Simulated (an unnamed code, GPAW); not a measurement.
# octane-1,8-dithiol between two Ag chains: relaxation, then transmission at several levels, part 3 of 4

How well does octane-1,8-dithiol between two Ag chains conduct once its atoms have relaxed, and how much do cheaper levels lose?

GPAW 26.7.0 and the unnamed code; unnamed-code plane waves; relaxation of the junction with the lead ends held; PAW set soft_1 (the session's first sound run).

So far, transmission at the Fermi level (one spin): step 3 (plane waves, PBE) 2.0e-4. Also open channels of the lead at the Fermi level (one spin): step 3 1.

**4. Double-zeta polarised basis**

Localised orbitals split the wire into layers that couple to their neighbours alone, which is what the Green's function method needs; double zeta with polarisation is the usual level for numbers.

This step: GPAW LCAO, PAW setups; Landauer transmission from Green's functions with principal layers (ASE), zero bias (GPAW 26.7.0).

run.py

```python
import json
import numpy as np
from ase import Atoms
from ase.transport.calculators import TransportCalculator
from gpaw import GPAW, FermiDirac
from gpaw.lcao.tools import get_lcao_hamiltonian
from scipy.linalg import eigh

# The junction with lead layers at both ends, along the third cell vector
device = Atoms(
    ['Ag', 'Ag', 'Ag', 'Ag', 'Ag', 'Ag', 'Ag', 'S', 'H', 'C', 'H', 'H', 'C', 'H', 'H', 'C', 'H', 'H', 'C', 'H', 'H', 'C', 'H', 'H', 'C', 'H', 'H', 'C', 'H', 'H', 'C', 'H', 'S', 'Ag', 'Ag', 'Ag', 'Ag', 'Ag', 'Ag', 'Ag'],
    positions=[
        [6.33032, 4.79894, 1.33000],
        [6.33032, 4.79894, 3.99000],
        [6.33032, 4.79894, 6.65000],
        [6.33032, 4.79894, 9.31000],
        [6.33032, 4.79894, 11.97000],
        [4.63078, 4.40057, 13.94514],
        [6.24477, 5.01044, 15.98387],
        [6.64861, 5.94503, 18.10818],
        [6.84708, 3.86154, 19.34943],
        [6.25385, 4.77825, 19.47303],
        [5.19231, 4.50153, 19.40131],
        [7.61189, 5.72146, 20.86228],
        [6.54711, 5.44203, 20.82539],
        [5.98048, 6.38452, 20.88886],
        [6.76713, 3.60910, 21.96766],
        [6.20572, 4.55640, 22.03541],
        [5.13796, 4.28155, 21.99687],
        [7.57668, 5.49853, 23.42119],
        [6.50734, 5.22955, 23.38378],
        [5.95409, 6.18240, 23.44281],
        [6.71375, 3.41541, 24.54783],
        [6.16053, 4.36829, 24.60689],
        [5.09118, 4.09934, 24.56951],
        [7.53007, 5.31588, 25.99398],
        [6.46223, 5.04136, 25.95528],
        [5.90106, 5.98882, 26.02304],
        [6.68683, 3.21294, 27.10142],
        [6.12049, 4.15561, 27.16509],
        [5.05562, 3.87655, 27.12815],
        [7.47544, 5.09638, 28.58899],
        [6.41401, 4.81907, 28.51753],
        [5.82011, 5.73520, 28.64210],
        [6.02114, 3.65048, 29.88150],
        [6.41875, 4.58752, 32.00547],
        [8.02333, 5.20330, 34.04957],
        [6.33032, 4.79894, 36.02923],
        [6.33032, 4.79894, 38.68923],
        [6.33032, 4.79894, 41.34923],
        [6.33032, 4.79894, 44.00923],
        [6.33032, 4.79894, 46.66923]],
    cell=[[12.66065, 0.0, 0.0], [0.0, 9.59787, 0.0], [0.0, 0.0, 47.99923]],
    pbc=True)

# One principal layer of the lead: the first 4 atoms of the device
lead = Atoms(
    ['Ag', 'Ag', 'Ag', 'Ag'],
    positions=[
        [6.33032, 4.79894, 1.33000],
        [6.33032, 4.79894, 3.99000],
        [6.33032, 4.79894, 6.65000],
        [6.33032, 4.79894, 9.31000]],
    cell=[[12.66065, 0.0, 0.0], [0.0, 9.59787, 0.0], [0.0, 0.0, 10.64]],
    pbc=True)

settings = dict(mode='lcao', basis='dzp', xc='PBE', h=0.2,
                occupations=FermiDirac(0.1), maxiter=250,
                mixer=dict(beta=0.1, nmaxold=8, weight=100.0),
                convergence=dict(density=0.0001))
energies = np.arange(-2, 2 + 1e-9, 0.025)
eta = 0.0001
n1, n2 = 1, 1
# k and -k transmit alike, so half of the mesh across the current serves
mesh = [(i, j) for i in range(n1) for j in range(n2) if (i, j) <= (-i % n1, -j % n2)]
weights = np.array([1 if (i, j) == (-i % n1, -j % n2) else 2 for i, j in mesh]) / (n1 * n2)

# [... helper functions left out ...]
fermi_lead = ground_state(lead, (1, 1, 11), 'lead.txt')
fermi_device = ground_state(device, (1, 1, 2), 'device.txt')
# [... loop over the mesh left out, but for ...]
        # Shift the lead onto the potential of the device's first layer
        shift = ((H[:, 0, 0] - H0[:, 0, 0]) / S0[0, 0]).real.mean()
# [...]
kT = 8.617333e-5 * 300
bias = [0.1, 0.2, 0.5, 1.0, 1.5, 2.0]
# [... integrals and printing left out ...]
```

Run with:

```sh
$ OMP_NUM_THREADS=1 OPENBLAS_NUM_THREADS=1 python run.py
```

The program printed:

```text
basis functions: device 588, principal layer 108
Fermi level: lead -4.1028 eV, device -3.9565 eV; lead shifted by -0.0275 eV
largest coupling past the next layer 3.56e-05 eV, largest misfit of the first layer 0.208 eV
  E-E_F (eV)   T (one spin)  [channel counts left out]
    -2.000    2.5203e-05
    -1.975    1.1831e-05
    -1.950    5.8663e-06
    -1.925    3.0452e-06
    -1.900    1.6480e-06
    -1.875    9.2587e-07
    -1.850    5.3698e-07
    -1.825    3.1875e-07
    -1.800    1.4365e-07
    -1.775    9.1694e-08
    -1.750    5.8162e-08
    -1.725    3.6908e-08
    -1.700    2.3137e-08
    -1.675    1.4026e-08
    -1.650    7.6542e-09
    -1.625    1.6987e-11
[...]
1.825    6.4983e-07
     1.850    5.3788e-07
     1.875    4.1594e-07
     1.900    2.7929e-07
     1.925    1.2616e-07
     1.950    1.2533e-09
     1.975    8.1260e-07
     2.000    3.9806e-04
conductance at 300 K: 0.00014335 G0 a cell; thermopower 14.01 uV/K
current from the zero-bias T(E) at 0.1 V: 0.0010963 uA
current from the zero-bias T(E) at 0.2 V: 0.0020907 uA
current from the zero-bias T(E) at 0.5 V: 0.0054884 uA
current from the zero-bias T(E) at 1.0 V: 0.016938 uA
current from the zero-bias T(E) at 1.5 V: 0.11604 uA
current from the zero-bias T(E) at 2.0 V: 0.22087 uA
```

This step gave:

| Property | Result |
| --- | --- |
| conductance | 1.43e-4 G₀ |
| largest coupling past the next principal layer | 3.56e-5 eV |
| largest misfit of the first principal layer | 0.2075 eV |
| shift that aligns the lead | -0.02750 eV |
| basis functions of the junction | 588 |
| basis functions of a principal layer | 108 |
| transmission at the Fermi level (one spin) | 1.46e-4 |

One spin. Table of transmission, zone mean by energy, zero at the Fermi level:

| energy (eV) | transmission, zone mean |
| --- | --- |
| -2.0000 | 2.5e-5 |
| -1.7500 | 5.8e-8 |
| -1.5000 | 0 |
| -1.2500 | 0 |
| -1.0000 | 0.00146 |
| -0.7500 | 0.0115 |
| -0.5000 | 0.00117 |
| -0.2500 | 3.4e-4 |
| 0.0000 | 1.5e-4 |
| 0.2500 | 6.2e-5 |
| 0.5000 | 2.7e-5 |
| 0.7500 | 1.3e-5 |
| 1.0000 | 6.9e-6 |
| 1.2500 | 3.8e-6 |
| 1.5000 | 2.1e-6 |
| 1.7500 | 9.6e-7 |
| 2.0000 | 4.0e-4 |

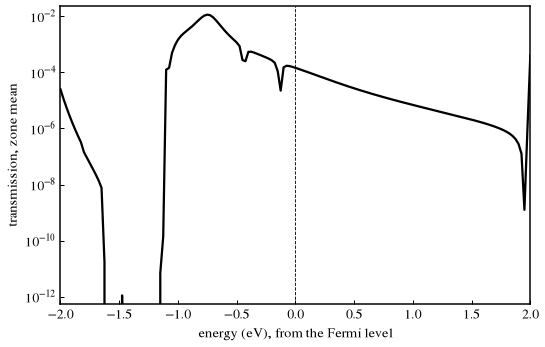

Transmission, zone mean against energy.

Not self-consistent under bias; the bias window is split evenly. Table of current through one cell, from the zero-bias transmission by bias:

| bias (V) | current through one cell, from the zero-bias transmission (nA) |
| --- | --- |
| 0.100 | 1.10 |
| 0.200 | 2.09 |
| 0.500 | 5.49 |
| 1.000 | 16.9 |
| 1.500 | 116 |
| 2.000 | 221 |

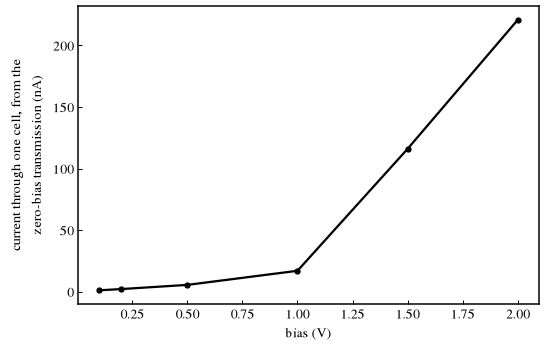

Current through one cell, from the zero-bias transmission against bias.

Table of transmission of the three most open eigenchannels by energy, zero at the Fermi level:

| energy (eV) | channel 1 | channel 2 | channel 3 |
| --- | --- | --- | --- |
| -2.0000 | 2.5e-5 | 2.0e-9 | 5.3e-11 |
| -1.7500 | 5.8e-8 | 0 | 0 |
| -1.5000 | 0 | 0 | 0 |
| -1.2500 | 0 | 0 | 0 |
| -1.0000 | 0.00146 | 0 | 0 |
| -0.7500 | 0.0115 | 0 | 0 |
| -0.5000 | 0.00117 | 0 | 0 |
| -0.2500 | 3.4e-4 | 0 | 0 |
| 0.0000 | 1.5e-4 | 0 | 0 |
| 0.2500 | 6.2e-5 | 0 | 0 |
| 0.5000 | 2.7e-5 | 0 | 0 |
| 0.7500 | 1.3e-5 | 0 | 0 |
| 1.0000 | 6.9e-6 | 0 | 0 |
| 1.2500 | 3.8e-6 | 0 | 0 |
| 1.5000 | 2.1e-6 | 0 | 0 |
| 1.7500 | 9.6e-7 | 0 | 0 |
| 2.0000 | 4.0e-4 | 0 | 0 |

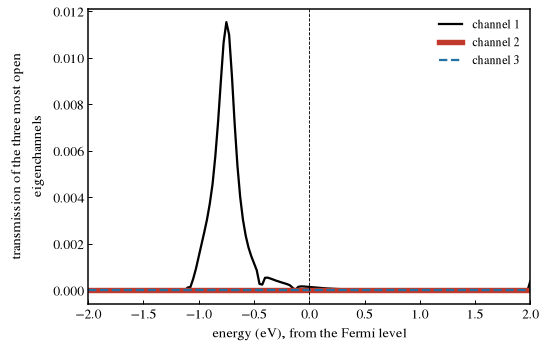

Transmission of the three most open eigenchannels against energy.

At the Fermi level T is 1.5e-4 against 2.0e-4 in plane waves. One computed point stands apart from its neighbours (T = 2.2e-5 at -0.125 eV, between 1.1e-4 and 1.5e-4), which enters the thermal average. Couplings past the next layer reach 3.6e-5 eV, small enough to drop; the matrix elements of the cell's first layer differ from the bulk lead's by up to 0.21 eV. That layer keeps its own values in the calculation, and only beyond it is the lead taken as perfect. The Fermi levels of lead and junction count from different zeros of potential, one for each periodic cell; with both set to zero, the small remaining shift is what aligns them. By hand: G = 1.43e-4 × 77.48 μS = 0.0111 μS, a resistance of 90031 kΩ; at 0.1 V a linear junction would pass 0.00111 μA, and the integral over the bias window gives 0.00110 μA.

**5. GPAW, szp: basis = "szp(dzp)"**

The second zeta is dropped, the polarisation orbitals stay.

run.py: that of step 4 with these lines changed.

```diff
@@ -66,3 +66,3 @@
 
-settings = dict(mode='lcao', basis='dzp', xc='PBE', h=0.2,
+settings = dict(mode='lcao', basis='szp(dzp)', xc='PBE', h=0.2,
                 occupations=FermiDirac(0.1), maxiter=250,
```

The program printed:

```text
basis functions: device 364, principal layer 60
Fermi level: lead -4.0529 eV, device -4.0251 eV; lead shifted by -0.0198 eV
largest coupling past the next layer 3.56e-05 eV, largest misfit of the first layer 0.200 eV
  E-E_F (eV)   T (one spin)  channels
    -2.000    2.0750e-07    3.0000
    -1.975    1.4501e-07    3.0000
    -1.950    1.0362e-07    3.0000
[...]
1.975    5.5020e-10    1.0000
     2.000    5.2414e-07    1.0000
conductance at 300 K: 4.7097e-05 G0 a cell; thermopower 9.815 uV/K
current from the zero-bias T(E) at 0.1 V: 0.0003613 uA
current from the zero-bias T(E) at 0.2 V: 0.00069575 uA
current from the zero-bias T(E) at 0.5 V: 0.0017336 uA
current from the zero-bias T(E) at 1.0 V: 0.0045294 uA
current from the zero-bias T(E) at 1.5 V: 0.022338 uA
current from the zero-bias T(E) at 2.0 V: 0.047326 uA
```

This step gave:

```
conductance                                 : 4.71e-5 G₀
largest misfit of the first principal layer : 0.1998 eV
shift that aligns the lead                  : -0.01978 eV
basis functions of the junction             : 364
basis functions of a principal layer        : 60
transmission at the Fermi level (one spin)  : 4.80e-5
```

One spin. Table of transmission, zone mean by energy, zero at the Fermi level:

| energy (eV) | transmission, zone mean |
| --- | --- |
| -2.0000 | 2.1e-7 |
| -1.7500 | 6.9e-9 |
| -1.5000 | 0 |
| -1.2500 | 0 |
| -1.0000 | 2.3e-4 |
| -0.7500 | 0.00253 |
| -0.5000 | 2.1e-4 |
| -0.2500 | 9.7e-5 |
| 0.0000 | 4.8e-5 |
| 0.2500 | 2.5e-5 |
| 0.5000 | 1.3e-5 |
| 0.7500 | 7.5e-6 |
| 1.0000 | 4.5e-6 |
| 1.2500 | 2.8e-6 |
| 1.5000 | 1.8e-6 |
| 1.7500 | 9.5e-7 |
| 2.0000 | 5.2e-7 |

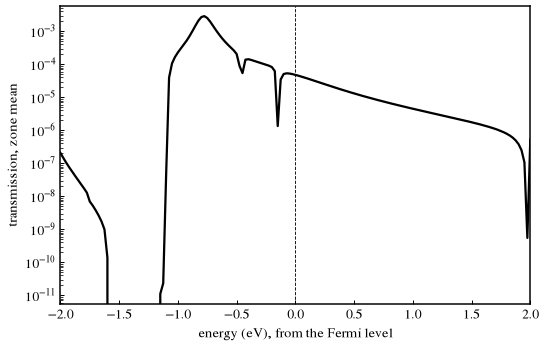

Transmission, zone mean against energy.

The conductance, 4.7e-5 G₀, lies 67 % below that of the dzp run. One computed point stands apart from its neighbours (T = 1.3e-6 at -0.15 eV, between 6.2e-5 and 3.5e-5), which enters the thermal average.

**6. Minimal basis**

The minimal basis is the cheapest rung: no second zeta and no polarisation.

run.py: that of step 5 with these lines changed.

```diff
@@ -66,3 +66,3 @@
 
-settings = dict(mode='lcao', basis='szp(dzp)', xc='PBE', h=0.2,
+settings = dict(mode='lcao', basis='sz(dzp)', xc='PBE', h=0.2,
                 occupations=FermiDirac(0.1), maxiter=250,
```

The program printed:

```text
basis functions: device 224, principal layer 48
Fermi level: lead -4.0605 eV, device -4.0702 eV; lead shifted by -0.0212 eV
largest coupling past the next layer 3.59e-05 eV, largest misfit of the first layer 0.206 eV
  E-E_F (eV)   T (one spin)  channels
    -2.000    8.1424e-07    3.0000
    -1.975    3.2259e-06    3.0000
    -1.950    2.8874e-07    3.0000
[...]
1.975    1.0905e-06    1.0000
     2.000    1.0296e-06    1.0000
conductance at 300 K: 3.5134e-05 G0 a cell; thermopower 8.764 uV/K
current from the zero-bias T(E) at 0.1 V: 0.00026943 uA
current from the zero-bias T(E) at 0.2 V: 0.00051812 uA
current from the zero-bias T(E) at 0.5 V: 0.0012824 uA
current from the zero-bias T(E) at 1.0 V: 0.0033902 uA
current from the zero-bias T(E) at 1.5 V: 0.016569 uA
current from the zero-bias T(E) at 2.0 V: 0.030246 uA
```

Numbers from this step:

```yaml
conductance: 3.51e-5 G₀
largest_coupling_past_the_next_principal_layer: 3.59e-5 eV
largest_misfit_of_the_first_principal_layer: 0.2060 eV
shift_that_aligns_the_lead: -0.02121 eV
basis_functions_of_the_junction: 224
basis_functions_of_a_principal_layer: 48
transmission_at_the_fermi_level_one_spin: 3.58e-5
```

One spin. Table of transmission, zone mean by energy, zero at the Fermi level:

| energy (eV) | transmission, zone mean |
| --- | --- |
| -2.000 | 8.1e-7 |
| -1.800 | 4.3e-8 |
| -1.600 | 4.7e-9 |
| -1.400 | 0 |
| -1.200 | 0 |
| -1.000 | 1.1e-4 |
| -0.800 | 0.00136 |
| -0.750 | 0.00168 |
| -0.600 | 3.9e-4 |
| -0.400 | 1.0e-4 |
| -0.200 | 6.0e-5 |
| 0.000 | 3.6e-5 |
| 0.200 | 2.2e-5 |
| 0.400 | 1.3e-5 |
| 0.600 | 8.6e-6 |
| 0.800 | 5.9e-6 |
| 1.000 | 4.2e-6 |
| 1.200 | 3.1e-6 |
| 1.400 | 2.4e-6 |
| 1.600 | 1.8e-6 |
| 1.800 | 1.4e-6 |
| 2.000 | 1.0e-6 |

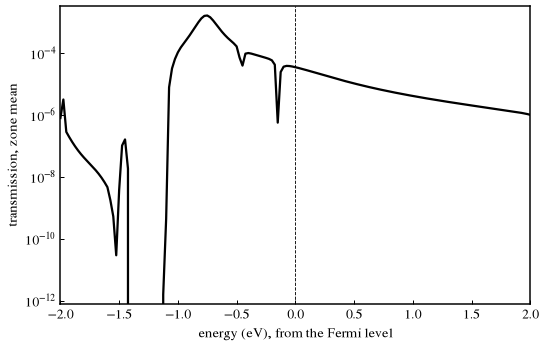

Transmission, zone mean, plotted against energy.

The conductance, 3.5e-5 G₀, lies 75 % below that of the dzp run. One computed point stands apart from its neighbours (T = 5.8e-7 at -0.15 eV, between 4.3e-5 and 2.5e-5), which enters the thermal average.

**7. revPBE in the dzp basis: xc = "revPBE"**

Back in the dzp basis, the functional changes from PBE to revPBE, to set the spread between functionals beside that between bases.

run.py: that of step 6 with these lines changed.

```diff
@@ -66,3 +66,3 @@
 
-settings = dict(mode='lcao', basis='sz(dzp)', xc='PBE', h=0.2,
+settings = dict(mode='lcao', basis='dzp', xc='revPBE', h=0.2,
                 occupations=FermiDirac(0.1), maxiter=250,
```

The program printed:

```text
basis functions: device 588, principal layer 108
Fermi level: lead -3.9444 eV, device -3.8275 eV; lead shifted by -0.0257 eV
largest coupling past the next layer 3.58e-05 eV, largest misfit of the first layer 0.210 eV
  E-E_F (eV)   T (one spin)  [channel counts left out]
    -2.000    9.1137e-06
    -1.975    4.3079e-06
    -1.950    2.1465e-06
[...]
1.975    1.3487e-06
     2.000    7.7796e-04
conductance at 300 K: 0.00014344 G0 a cell; thermopower 16.45 uV/K
current from the zero-bias T(E) at 0.1 V: 0.0011012 uA
current from the zero-bias T(E) at 0.2 V: 0.0021233 uA
current from the zero-bias T(E) at 0.5 V: 0.0055014 uA
current from the zero-bias T(E) at 1.0 V: 0.016981 uA
current from the zero-bias T(E) at 1.5 V: 0.12122 uA
current from the zero-bias T(E) at 2.0 V: 0.22795 uA
```

This step gave:

```
conductance                                    : 1.43e-4 G₀
largest coupling past the next principal layer : 3.58e-5 eV
largest misfit of the first principal layer    : 0.2100 eV
shift that aligns the lead                     : -0.02567 eV
basis functions of the junction                : 588
basis functions of a principal layer           : 108
transmission at the Fermi level (one spin)     : 1.45e-4
```

One spin. Transmission, zone mean against energy, zero at the Fermi level:

| energy (eV) | transmission, zone mean |
| --- | --- |
| -2.0000 | 9.1e-6 |
| -1.7500 | 2.0e-8 |
| -1.5000 | 0 |
| -1.2500 | 0 |
| -1.0000 | 0.00162 |
| -0.7500 | 0.0117 |
| -0.5000 | 0.00121 |
| -0.2500 | 3.4e-4 |
| 0.0000 | 1.5e-4 |
| 0.2500 | 6.1e-5 |
| 0.5000 | 2.7e-5 |
| 0.7500 | 1.3e-5 |
| 1.0000 | 6.9e-6 |
| 1.2500 | 3.8e-6 |
| 1.5000 | 2.0e-6 |
| 1.7500 | 8.5e-7 |
| 2.0000 | 7.8e-4 |

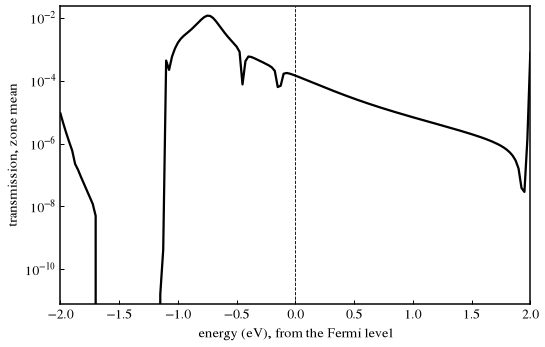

Transmission, zone mean against energy.

The conductance equals that of the dzp run to 0.2 %.

(Continued in part 4 of 4.)

[Logs are printed without paths, hosts, clocks, repeated set-up lines and the standing remarks that a program may print on its own settings, such as how far it seeks lower states.]

[Hosts, paths, dates, database ids (printed as entryN), source tags and the programs' standing remarks are cut or masked in the printed files.]
